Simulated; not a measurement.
## Geometry relaxation, with input and output: CAlClFNO

- system: CAlClFNO
- method: wB97X-V/def2-SVP, RKS

The geometry comes from this level: PBE0-D4/def2-TZVP. Figures and captions count atoms from 1; the log counts them from 0 in places.

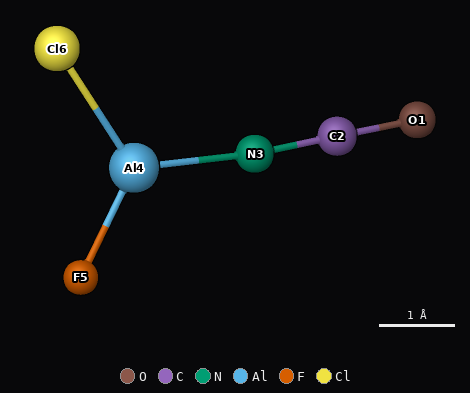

Figure 1. The starting structure (ball-and-stick view, seen at a tilt; atoms are numbered from 1 in the order of the input). Sticks mark near contacts. Bond lengths as drawn: Al–Cl 2.06 Å, Al–F 1.63 Å, Al–N 1.74 Å, C–N 1.20 Å and C–O 1.16 Å.

**Input**
```yaml
basis:
  gaussian:
    orbitals: def2-SVP
crystal:
  periodic: [false, false, false]
  atoms:
    - {symbol: O, position_ang: [-1.726000, -0.301300, 2.353900]}
    - {symbol: C, position_ang: [-1.034500, -0.244700, 1.421600]}
    - {symbol: N, position_ang: [-0.321400, -0.196300, 0.461800]}
    - {symbol: Al, position_ang: [0.694800, 0.033100, -0.933400]}
    - {symbol: F, position_ang: [1.379200, -1.268200, -1.642400]}
    - {symbol: Cl, position_ang: [1.050000, 1.913400, -1.707800]}
magnetization:
  spin_polarized: false
hamiltonian:
  xc: {name: wB97X-V}
relax: {}
```

Run on 1 thread of Arm Neoverse V1, 24 GiB of memory available, shared host.

Launch command:
```bash
dft run in.yaml --threads 1 --pin off --max-ram 3480MiB --events-out events.jsonl --progress --plain --runs-dir runs
```

**The program's output**
```
The last accepted step is kept in runs//last_step.txt (removed where the run ends without a failure and the disk answers)
Functional definition: wB97X-V
  name "wB97X-V"
  parameter omega = 0.3/bohr
  parameter cx = 0.167
  parameter cx1 = 0.603
  parameter cx2 = 1.194
  parameter css0 = 0.556
  parameter css1 = -0.257
  parameter cos0 = 1.219
  parameter cos1 = -1.850
  parameter b = 6.0
  parameter c = 0.01
  exchange = spin_sum(e_x_unif_sr(omega)*poly(b97_u_x, 1 - cx, cx1, cx2)) + cx*exact_x_sr(omega) + exact_x_lr(omega)
  correlation = spin_sum(e_c_pw_same_spin*poly(b97_u_same, css0, css1))
      + integral(e_c_pw_opposite_spin*poly(b97_u_opposite, cos0, cos1)) + vv10(b, c)
934 factors; integrals over basis functions are off by at most 3.1e-4 eV
249 factors; integrals over basis functions are off by at most 1.1e-6 eV
mean field evaluation 1: about -26393.4267 eV, gradient 5.4e1 eV
mean field evaluation 2: about -26393.7310 eV, gradient 5.7e1 eV
mean field evaluation 4: about -26398.7604 eV, gradient 2.5e0 eV
mean field evaluation 8: about -26398.7969 eV, gradient 6.7e-2 eV
mean field evaluation 16: about -26398.7969 eV, gradient 4.7e-5 eV
mean field -26398.79691290 eV, -970.1378928018 hartree, gradient 4.7e-5 eV, S^2 0.000000; 0 other end points of the search recorded, 0 dependent functions left out
the calculation of the forces begins
reference -26398.79691122 eV, -970.1378927401 hartree; 30, 30 occupied and 62, 62 virtual orbitals, 934 factors
relax step   1: F+E_penalty+E_count = -26398.79691290 eV  Δ(F+E_penalty+E_count) = +0.000e0 eV  max|allowed force component| = 5.373e-1 eV/Å  Δτ_max = 0.0000 Å  (29 SCF iters, accepted)
these checks for a lower state are left out or cut short: starts, cluster_reference, orbital_swaps, neighbouring_geometries, increment
934 factors; integrals over basis functions are off by at most 3.2e-4 eV
249 factors; integrals over basis functions are off by at most 1.1e-6 eV
mean field -26398.80877128 eV, -970.1383285892 hartree, gradient 1.7e-5 eV, S^2 0.000000; 0 other end points of the search recorded, 0 dependent functions left out
the calculation of the forces begins
reference -26398.80876960 eV, -970.1383285275 hartree; 30, 30 occupied and 62, 62 virtual orbitals, 934 factors
relax step   2: F+E_penalty+E_count = -26398.80877128 eV  Δ(F+E_penalty+E_count) = -1.186e-2 eV  max|allowed force component| = 2.972e-1 eV/Å  Δτ_max = 0.0156 Å  (34 SCF iters, accepted)
these checks for a lower state are left out or cut short: starts, cluster_reference, orbital_swaps, neighbouring_geometries, increment
934 factors; integrals over basis functions are off by at most 3.2e-4 eV
249 factors; integrals over basis functions are off by at most 1.1e-6 eV
mean field -26398.81134460 eV, -970.1384231570 hartree, gradient 1.8e-5 eV, S^2 0.000000; 0 other end points of the search recorded, 0 dependent functions left out
the calculation of the forces begins
reference -26398.81134292 eV, -970.1384230953 hartree; 30, 30 occupied and 62, 62 virtual orbitals, 934 factors
relax step   3: F+E_penalty+E_count = -26398.81134460 eV  Δ(F+E_penalty+E_count) = -2.573e-3 eV  max|allowed force component| = 4.971e-2 eV/Å  Δτ_max = 0.0088 Å  (34 SCF iters, accepted)
these checks for a lower state are left out or cut short: starts, cluster_reference, orbital_swaps, neighbouring_geometries, increment
934 factors; integrals over basis functions are off by at most 3.2e-4 eV
249 factors; integrals over basis functions are off by at most 1.1e-6 eV
mean field evaluation 32: about -26398.7877 eV, gradient 3.8e-1 eV
mean field -26398.81150062 eV, -970.1384288906 hartree, gradient 1.2e-5 eV, S^2 0.000000; 0 other end points of the search recorded, 0 dependent functions left out
the calculation of the forces begins
reference -26398.81149894 eV, -970.1384288289 hartree; 30, 30 occupied and 62, 62 virtual orbitals, 934 factors
relax step   4: F+E_penalty+E_count = -26398.81150062 eV  Δ(F+E_penalty+E_count) = -1.560e-4 eV  max|allowed force component| = 5.066e-2 eV/Å  Δτ_max = 0.0033 Å  (27 SCF iters, accepted)
these checks for a lower state are left out or cut short: starts, cluster_reference, orbital_swaps, neighbouring_geometries, increment
934 factors; integrals over basis functions are off by at most 3.2e-4 eV
249 factors; integrals over basis functions are off by at most 1.1e-6 eV
mean field -26398.81202518 eV, -970.1384481678 hartree, gradient 1.8e-5 eV, S^2 0.000000; 0 other end points of the search recorded, 0 dependent functions left out
the calculation of the forces begins
reference -26398.81202350 eV, -970.1384481061 hartree; 30, 30 occupied and 62, 62 virtual orbitals, 934 factors
relax step   5: F+E_penalty+E_count = -26398.81202518 eV  Δ(F+E_penalty+E_count) = -5.246e-4 eV  max|allowed force component| = 6.764e-2 eV/Å  Δτ_max = 0.0185 Å  (32 SCF iters, accepted)
these checks for a lower state are left out or cut short: starts, cluster_reference, orbital_swaps, neighbouring_geometries, increment
934 factors; integrals over basis functions are off by at most 3.1e-4 eV
249 factors; integrals over basis functions are off by at most 1.1e-6 eV
mean field -26398.81300897 eV, -970.1384843217 hartree, gradient 1.8e-5 eV, S^2 0.000000; 0 other end points of the search recorded, 0 dependent functions left out
the calculation of the forces begins
reference -26398.81300730 eV, -970.1384842600 hartree; 30, 30 occupied and 62, 62 virtual orbitals, 934 factors
relax step   6: F+E_penalty+E_count = -26398.81300897 eV  Δ(F+E_penalty+E_count) = -9.838e-4 eV  max|allowed force component| = 2.646e-2 eV/Å  Δτ_max = 0.0431 Å  (32 SCF iters, accepted)
these checks for a lower state are left out or cut short: starts, cluster_reference, orbital_swaps, neighbouring_geometries, increment
934 factors; integrals over basis functions are off by at most 3.1e-4 eV
249 factors; integrals over basis functions are off by at most 1.1e-6 eV
mean field -26398.81312193 eV, -970.1384884726 hartree, gradient 1.8e-5 eV, S^2 0.000000; 0 other end points of the search recorded, 0 dependent functions left out
the calculation of the forces begins
reference -26398.81312025 eV, -970.1384884110 hartree; 30, 30 occupied and 62, 62 virtual orbitals, 934 factors
relax step   7: F+E_penalty+E_count = -26398.81312193 eV  Δ(F+E_penalty+E_count) = -1.130e-4 eV  max|allowed force component| = 5.814e-3 eV/Å  Δτ_max = 0.0087 Å  (33 SCF iters, accepted)
934 factors; integrals over basis functions are off by at most 3.1e-4 eV
249 factors; integrals over basis functions are off by at most 1.1e-6 eV
mean field evaluation 64: about -26398.7776 eV, gradient 2.5e0 eV
```

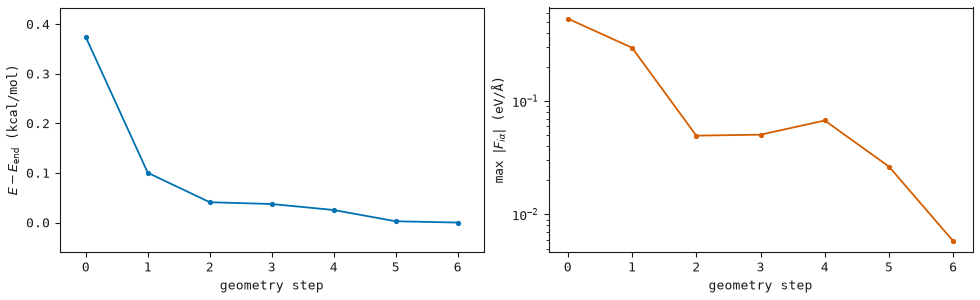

Figure 2. Progress of the relaxation, step by step (the first geometry is step 0 here and step 1 in the log).

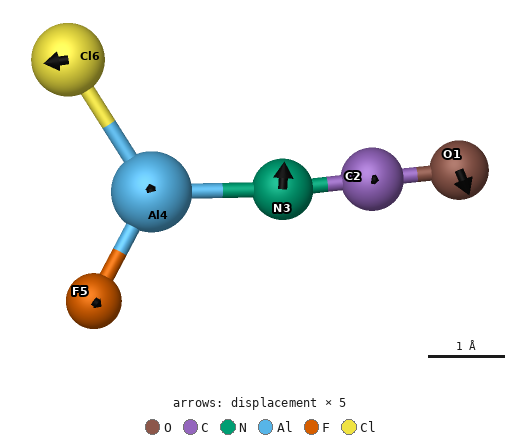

Figure 3. The starting structure with the displacements as black arrows, magnified 5 times (ball-and-stick view, seen on its broad side). The two geometries are laid on each other by the best rigid fit. N3 moves most after the best rigid fit: 0.074 Å. Largest moves by element: N 0.074 Å, O 0.072 Å, Cl 0.066 Å, F 0.025 Å, Al 0.022 Å, C 0.019 Å. Distances before and after: Al4–F5 1.632 → 1.652 Å, N3–Al4 1.741 → 1.754 Å, C2–N3 1.197 → 1.204 Å, Al4–Cl6 2.064 → 2.071 Å. Among the angles that change: C2–N3–Al4 174.7° → 179.9°. Over 6 geometry steps the energy falls by 0.37 kcal/mol. Largest force component: 0.54 eV/Å at the start, 0.0058 eV/Å at the end. (Atoms are counted from 1 in the order of the input.)

```
mean field -26398.81312193 eV, -970.1384884726 hartree, gradient 1.8e-5 eV, S^2 0.000000; 1 other end points of the search recorded, 0 dependent functions left out
the calculation of the forces begins
reference -26398.81312025 eV, -970.1384884110 hartree; 30, 30 occupied and 62, 62 virtual orbitals, 934 factors
Total energy: -26398.81312025 eV, -970.1384884110 hartree
Atom 0 at    -1.730421    -0.371177     2.372004 Å, force     0.001061    -0.001517    -0.001234 eV/Å
Atom 1 at    -1.044903    -0.250844     1.436219 Å, force     0.003482     0.002336    -0.005278 eV/Å
Atom 2 at    -0.337227    -0.124928     0.469865 Å, force    -0.004027     0.000605     0.005814 eV/Å
Atom 3 at     0.694402     0.055235    -0.936959 Å, force     0.000683    -0.003561    -0.000510 eV/Å
Atom 4 at     1.370034    -1.285566    -1.626826 Å, force    -0.001157     0.003013     0.001038 eV/Å
Atom 5 at     1.090215     1.913280    -1.760604 Å, force    -0.000042    -0.000876     0.000169 eV/Å
Dipole moment:     0.037582     0.066768    -0.060880 e Å
```

**Trajectory as extended XYZ (Å, eV, eV/Å), 7 frames, from step=1 to step=7**
```
6
Properties=species:S:1:pos:R:3:forces:R:3 step=1 energy=-26398.79691
O    -1.7260   -0.3013    2.3539   -0.2924  -0.0184   0.3935
C    -1.0345   -0.2447    1.4216   -0.2169  -0.0594   0.2993
N    -0.3214   -0.1963    0.4618    0.2725   0.0545  -0.3721
Al    0.6948    0.0331   -0.9334   -0.0987   0.4318   0.0618
F     1.3792   -1.2682   -1.6424    0.3006  -0.5373  -0.3160
Cl    1.0500    1.9134   -1.7078    0.0349   0.1289  -0.0665
6
Properties=species:S:1:pos:R:3:forces:R:3 step=2 energy=-26398.80877
O    -1.7345   -0.3052    2.3663    0.0089   0.0042  -0.0122
C    -1.0410   -0.2461    1.4305    0.0028  -0.0396   0.0025
N    -0.3236   -0.1946    0.4641   -0.1121   0.0378   0.1422
Al    0.6967    0.0346   -0.9372   -0.0592   0.2972   0.0356
F     1.3869   -1.2720   -1.6514    0.1581  -0.2853  -0.1671
Cl    1.0576    1.9194   -1.7186    0.0015  -0.0143  -0.0008
6
Properties=species:S:1:pos:R:3:forces:R:3 step=3 energy=-26398.81134
O    -1.7372   -0.3086    2.3697    0.0035   0.0040  -0.0055
C    -1.0437   -0.2461    1.4341    0.0195  -0.0374  -0.0192
N    -0.3264   -0.1907    0.4678   -0.0299   0.0497   0.0337
Al    0.6979    0.0376   -0.9373   -0.0069   0.0176  -0.0010
F     1.3913   -1.2762   -1.6578    0.0131  -0.0234  -0.0109
Cl    1.0602    1.9199   -1.7228    0.0008  -0.0105   0.0030
6
Properties=species:S:1:pos:R:3:forces:R:3 step=4 energy=-26398.81150
O    -1.7364   -0.3114    2.3706    0.0014   0.0039  -0.0018
C    -1.0439   -0.2463    1.4345    0.0081  -0.0372  -0.0058
N    -0.3278   -0.1877    0.4678   -0.0105   0.0507   0.0010
Al    0.6959    0.0387   -0.9388    0.0110  -0.0239   0.0043
F     1.3919   -1.2770   -1.6563   -0.0087   0.0092   0.0047
Cl    1.0624    1.9196   -1.7241   -0.0012  -0.0027  -0.0024
6
Properties=species:S:1:pos:R:3:forces:R:3 step=5 energy=-26398.81202
O    -1.7358   -0.3281    2.3724   -0.0344   0.0000   0.0465
C    -1.0453   -0.2483    1.4366    0.0050  -0.0304  -0.0027
N    -0.3314   -0.1726    0.4702    0.0410   0.0523  -0.0676
Al    0.6941    0.0444   -0.9370    0.0124  -0.0262   0.0012
F     1.3870   -1.2754   -1.6502   -0.0137   0.0017   0.0132
Cl    1.0736    1.9160   -1.7384   -0.0103   0.0025   0.0094
6
Properties=species:S:1:pos:R:3:forces:R:3 step=6 energy=-26398.81301
O    -1.7315   -0.3629    2.3724    0.0005  -0.0090   0.0004
C    -1.0451   -0.2500    1.4363    0.0066   0.0144  -0.0110
N    -0.3368   -0.1299    0.4697   -0.0012  -0.0181   0.0050
Al    0.6951    0.0502   -0.9371   -0.0036   0.0265   0.0003
F     1.3752   -1.2844   -1.6338   -0.0043  -0.0088   0.0072
Cl    1.0852    1.9130   -1.7538    0.0020  -0.0050  -0.0019
6
Properties=species:S:1:pos:R:3:forces:R:3 step=7 energy=-26398.81312
O    -1.7304   -0.3712    2.3720    0.0011  -0.0015  -0.0012
C    -1.0449   -0.2508    1.4362    0.0035   0.0023  -0.0053
N    -0.3372   -0.1249    0.4699   -0.0040   0.0006   0.0058
Al    0.6944    0.0552   -0.9370    0.0007  -0.0036  -0.0005
F     1.3700   -1.2856   -1.6268   -0.0012   0.0030   0.0010
Cl    1.0902    1.9133   -1.7606    0.0000  -0.0009   0.0002
```

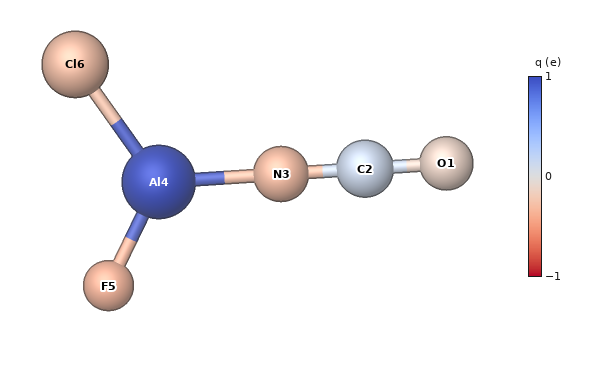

Figure 4. Mulliken charges, as the colour of each atom (ball-and-stick view, seen on its broad side; atoms are numbered from 1 in the order of the input). By element: O −0.13, C +0.13, N −0.31, Al +0.97, F −0.39 and Cl −0.27 e.

**Key numbers**

```json
{"quantity": "outcome", "value": "converged"}
{"quantity": "total energy", "value": "−970.138488 hartree"}
{"quantity": "basis functions", "value": "92"}
{"quantity": "largest force", "value": "0.007 eV/Å"}
{"quantity": "SCF solution under orbital rotations", "value": "stable"}
{"quantity": "dipole moment", "value": "0.47 D"}
{"quantity": "wall time", "value": "1.7 min"}
{"quantity": "peak memory", "value": "0.27 GiB"}
```
